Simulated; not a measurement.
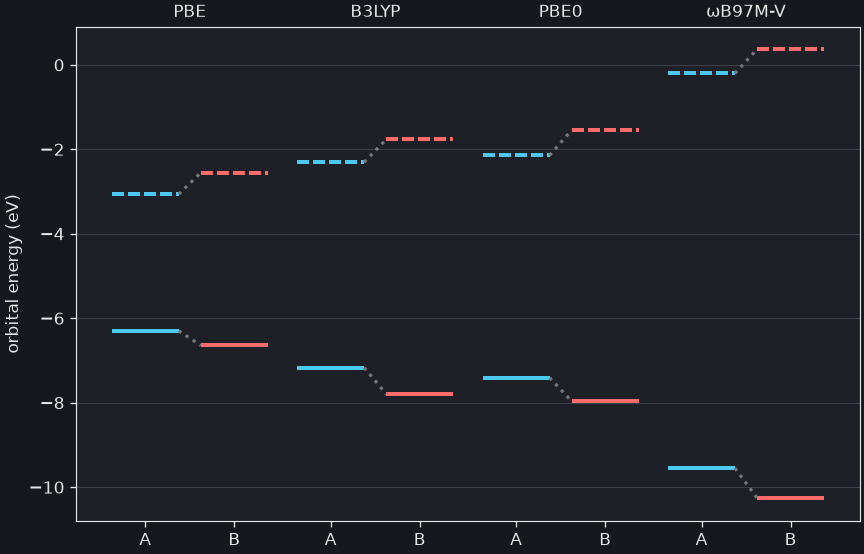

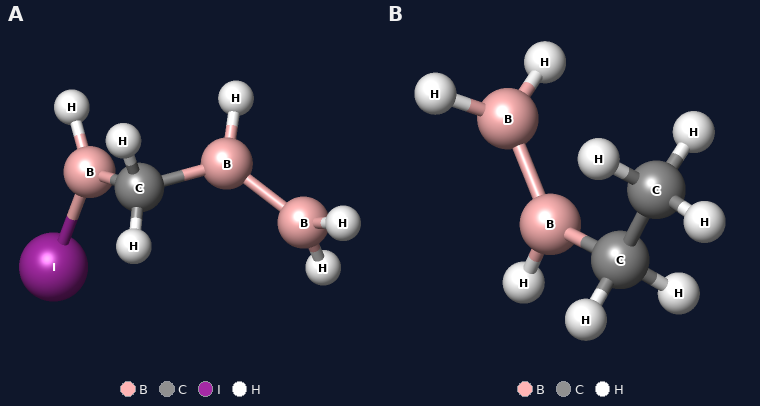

One change: A, CH₆B₃I (SMILES BBCBI), becomes B, C₂H₈B₂ (SMILES BBCC). BHI (bound through B) on C is replaced by CH₃. HOMO (solid) and LUMO (dashed) computed in def2-TZVPP at PBE0-D4/def2-TZVP geometries, both minima by their frequencies, gas phase. Empty levels above zero depend strongly on the basis.

Q: What does the change do to HOMO and LUMO?

A: PBE: the HOMO falls by 0.35 eV, the LUMO rises by 0.51 eV, and the separation goes from 3.24 to 4.09 eV. B3LYP: the HOMO falls by 0.63 eV, the LUMO rises by 0.54 eV, and the separation goes from 4.87 to 6.03 eV. PBE0: the HOMO falls by 0.56 eV, the LUMO rises by 0.60 eV, and the separation goes from 5.27 to 6.43 eV. ωB97M-V: the HOMO falls by 0.71 eV, the LUMO rises by 0.57 eV, and the separation goes from 9.35 to 10.63 eV.

Q: Do the functionals agree on the effect?

A: They agree on the direction for both levels; the HOMO shift lies between −0.71 and −0.35 eV and the LUMO shift between 0.51 and 0.60 eV, while the separations themselves differ by up to 6.5 eV between functionals.

Known limits of this run: core potentials past krypton; spin-orbit coupling is left out, and with I it can shift these values; one conformer of each flexible molecule.
